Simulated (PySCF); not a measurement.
**B$_{2}$F$_{4}$H$_{2}$ ((F2B-mu-H)2): density, localisation and related maps**

Input

```
{"job": {"kind": "nmr", "xc": "PBE0", "basis": "pcSseg-1"}, "charge": 0, "multiplicity": 1}
B     -0.545344    -0.161842     0.677230
F     -1.254251    -1.286021     0.714799
F     -0.656038     0.743917     1.643609
H      0.769227    -0.469722     0.503474
B      0.579895     0.140821    -0.698009
F      0.688467    -0.763913    -1.665715
F      1.290872     1.263760    -0.734292
H     -0.734598     0.447340    -0.524807
```

Command:

```sh
OMP_NUM_THREADS=1 python probes_run.py task.json out
```

Geometry: PBE0-D3(BJ)/def2-SVP.

All numbers below come from PBE0/pcSseg-1, SCF density, gas phase, non-relativistic in PySCF.

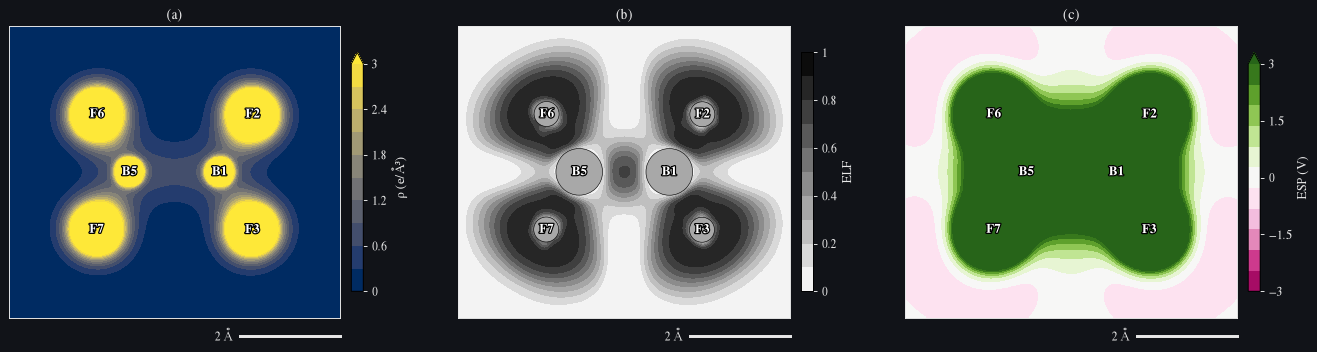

Figure 1. (a) electron density; (b) ELF; (c) electrostatic potential on the plane of atoms F6, B5 and F7. Grey discs cover the atomic cores in the ELF map.

### What does the map show?

- The section cuts through B and F sites.
- B–F (1.33 Å): ρ is about 2.2 e/Å³ halfway; the ELF peaks at about 0.85 between the atoms; a shared but strongly polarised pair.
- B–B (1.80 Å): ρ is about 0.72 e/Å³ halfway; the ELF peaks at about 0.70 between the atoms.
- The ELF also peaks beside F3, F7, F6 and F2, away from the bonds: lone-pair regions.
- In this plane, outside the dense part of the molecule, the potential is most negative (−0.6 V) near F2, F3, F6 and F7.

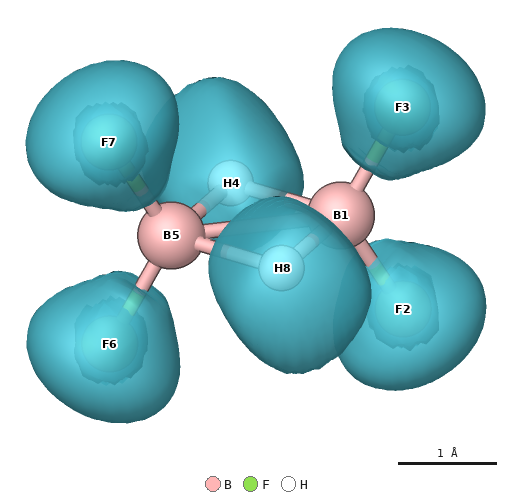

Figure 2. Isosurface of the electron localisation function at 0.75 (cyan), seen at a tilt. Core shells and regions of very low density are left out.

### Where are the electrons localised?

The surface consists of two regions around hydrogen nuclei and four regions on F in which the atom's valence shell and bonds are merged.

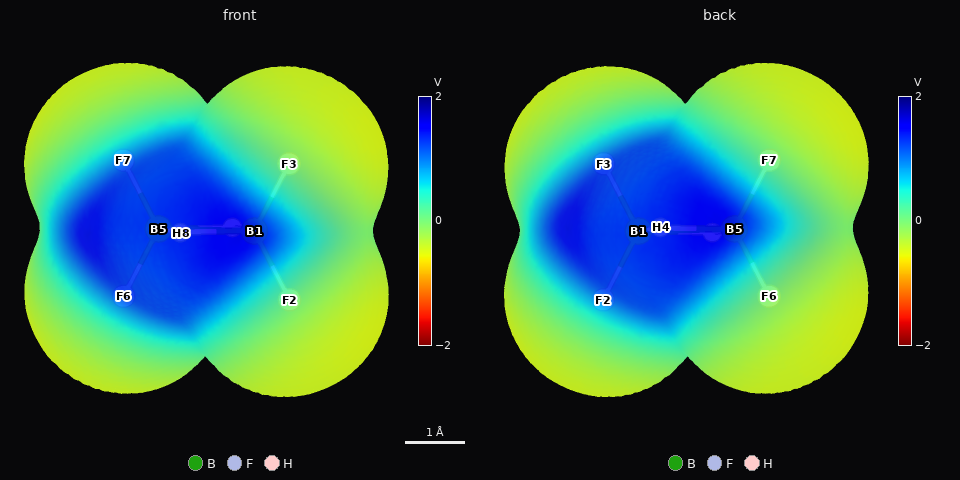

Figure 3. The molecular electrostatic potential painted on the density surface at 0.001 e/bohr³, seen from the front and from behind; the colour scale runs from red (negative) to blue (positive).

### Which sites attract a positive test charge, and which a negative one?

A positive charge is drawn to the negative regions and a negative charge to the positive ones. The most negative region (about −0.5 V) lies over F2, F3, F6 and F7, the most positive (about +1.6 V) over B1 and B5.

### What dipole moment does the calculation give?

Its dipole moment is zero.

Run time: the PBE0/pcSseg-1 NMR shielding run behind this (8 atoms in its input) took 24 s of wall time on one thread of Intel Xeon at 2.5 GHz, with a peak memory of 0.51 GiB. The host was shared with other jobs.
